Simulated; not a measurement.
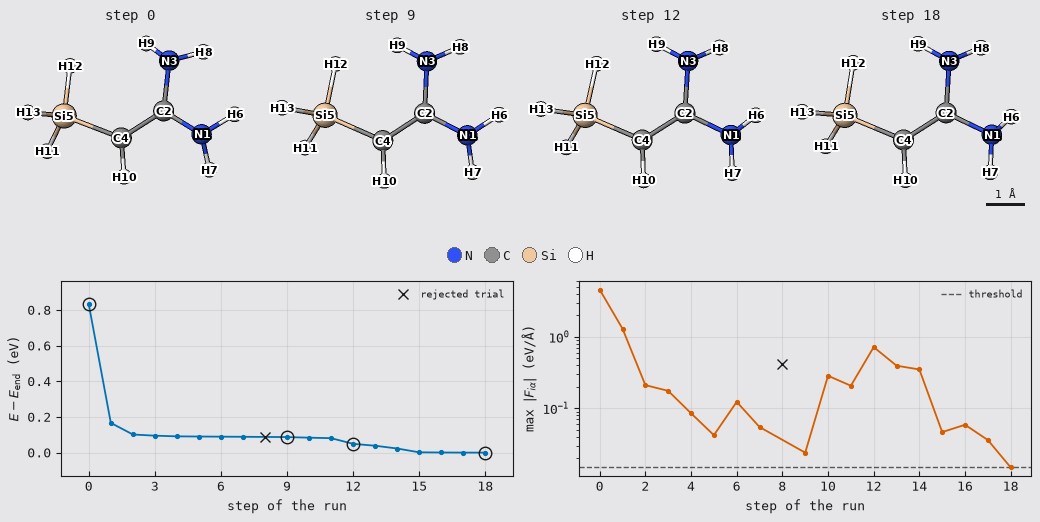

Frames of a relaxation of C$_{2}$H$_{8}$N$_{2}$Si, marked on the history of the run. Style: ball-and-stick. Shown at a tilt.

The run was meant to prepare an end point of a later path (inversion) calculation, from a guessed geometry; whether the relaxed structure still is that end point isn't judged here.

Computed with RKS PBE-D4/def2-SVP. (no spin polarisation; force threshold 0.015 eV/Å; at most 40 steps)

What happens along the run?

After 17 accepted moves (18 points after the start) the energy has fallen by 0.831 eV. The largest force component goes from 4.6 to 0.015 eV/Å. The line search rejected the trial step at point 8 of the run, counted from 0. N1 moves most after the best rigid fit: 0.43 Å. Largest moves by element: N 0.43 Å, H 0.42 Å, C 0.15 Å, Si 0.04 Å. Near-neighbour distances that change, for instance: N1–C2 1.305 → 1.394 Å, N3–H8 0.954 → 1.025 Å, Si5–H11 1.444 → 1.511 Å, C4–H10 1.044 → 1.103 Å. Among the angles between lasting bonds that change: C4–Si5–H13 106.6° → 114.6°, H6–N1–H7 107.5° → 112.3°, N1–C2–C4 119.3° → 123.3°. From step 0 to 9: H9 moves most (0.30 Å), energy −0.744 eV. From step 9 to 12: N1 moves most (0.28 Å), energy −0.038 eV. From step 12 to 18: H6 moves most (0.18 Å), energy −0.049 eV.

```tsv
step	E − E(0), eV	largest force component, eV/Å	note
0	0.0000	4.5814	
1	-0.6645	1.3004	
2	-0.7296	0.2114	
3	-0.7363	0.1756	
4	-0.7401	0.0853	
5	-0.7410	0.0421	
6	-0.7418	0.1232	
7	-0.7425	0.0548	
8	-0.7416	0.4180	rejected
9	-0.7442	0.0240	
10	-0.7474	0.2857	
11	-0.7503	0.2072	
12	-0.7821	0.7193	
13	-0.7927	0.3954	
14	-0.8083	0.3499	
15	-0.8297	0.0465	
16	-0.8306	0.0589	
17	-0.8312	0.0360	
18	-0.8313	0.0149
```

The PBE-D4/def2-SVP relaxation behind this (13 atoms in its input) took 46 s of wall time on 2 threads of Arm Neoverse V1, with a peak memory of 0.15 GiB. The command was `dft run input.yaml --threads 2 --pin off --max-ram 3072MiB --backend cpu --events-out ev --progress --plain --runs-dir out`. The host was shared, so the time is rough. The program was a development build.
